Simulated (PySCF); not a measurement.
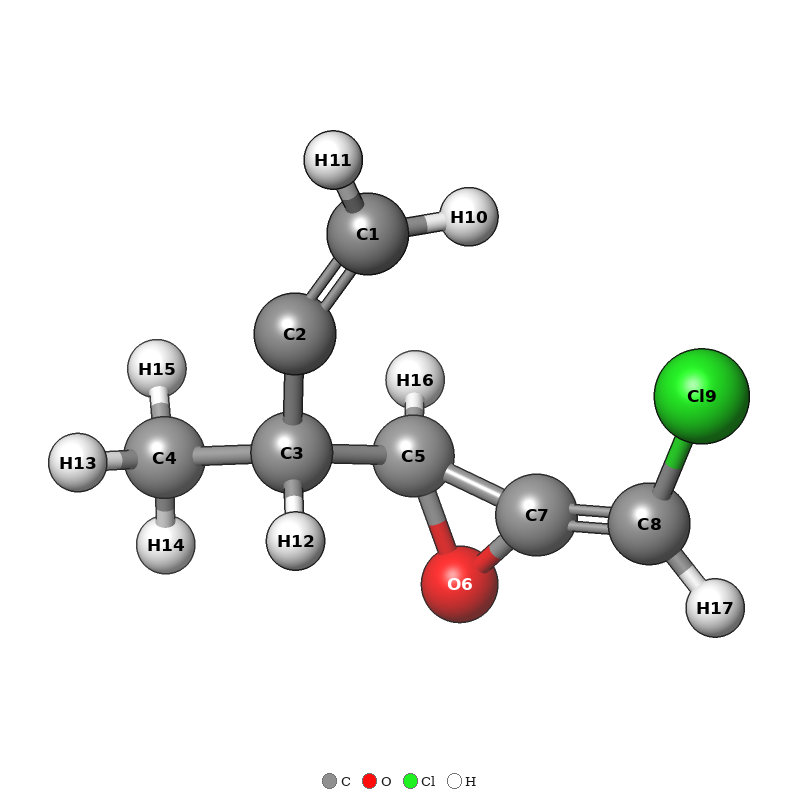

State: neutral, doublet. The geometry was computed by an optimisation with GFN2-xTB. No frequency run is at hand to confirm it as a minimum. Method: UKS B3LYP, pcH-1 on C Cl H O, non-relativistic (PySCF 2.14.0). Fermi-contact and spin-dipolar terms alone, no spin-orbit part.

> Which nucleus has the largest dipolar (anisotropic) hyperfine coupling?

13C at C2: principal values −80.9, −60.9, 141.8 MHz.

List the isotropic and dipolar parts for the nuclei with the largest dipolar parts, one of each equivalent set.

| atom | isotope | a_iso (MHz) | dipolar part (MHz) |
| --- | --- | --- | --- |
| C2 | 13C | 278.1 | −80.9, −60.9, 141.8 |
| C1 | 13C | −11.5 | −17.8, 2.1, 15.7 |
| H11 | 1H | 123.2 | −6.4, −5.3, 11.7 |
| H12 | 1H | 15.3 | −6.6, −4.8, 11.4 |
| C5 | 13C | 81.0 | −5.0, −4.7, 9.7 |
| O6 | 17O | −5.5 | −8.4, 3.8, 4.6 |
| C3 | 13C | 15.7 | −4.4, −3.9, 8.3 |
| H13 | 1H | −1.5 | −4.7, −2.9, 7.6 |

The PySCF run behind this (17 atoms in its input) took 2.6 min on one thread of Arm Neoverse V2, with a peak memory of 1.1 GiB. The host was shared with other jobs.
